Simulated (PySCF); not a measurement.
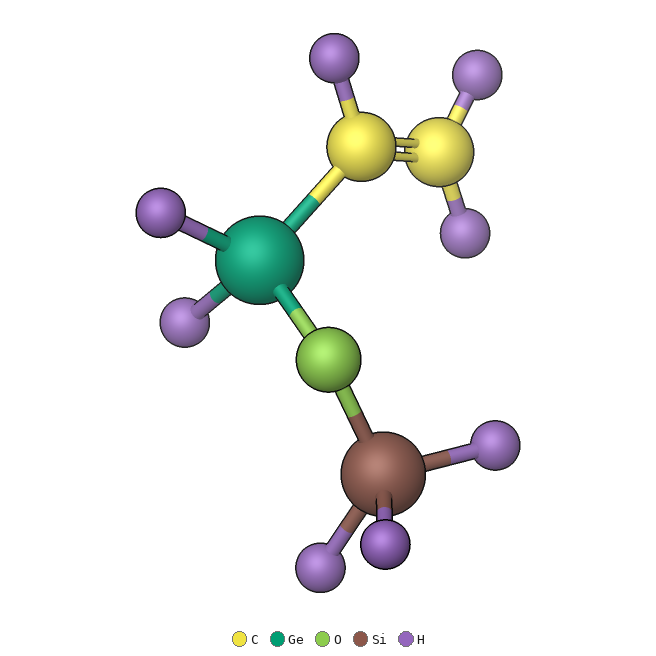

Geometry: a frame of a GFN2-xTB molecular-dynamics simulation, not a minimum. Level of theory: PBE0/pcSseg-1, gas phase (PySCF 2.14.0).

Give the dipole moment at this level.

2.69 D.

Estimate the LUMO energy (Kohn–Sham orbital).

−1.17 eV.

What is the HOMO energy (Kohn–Sham orbital)?

−8.19 eV.

Timing: the PBE0/pcSseg-1 NMR shielding run behind this (13 atoms in its input) took 40 s on one thread (processor not recorded).
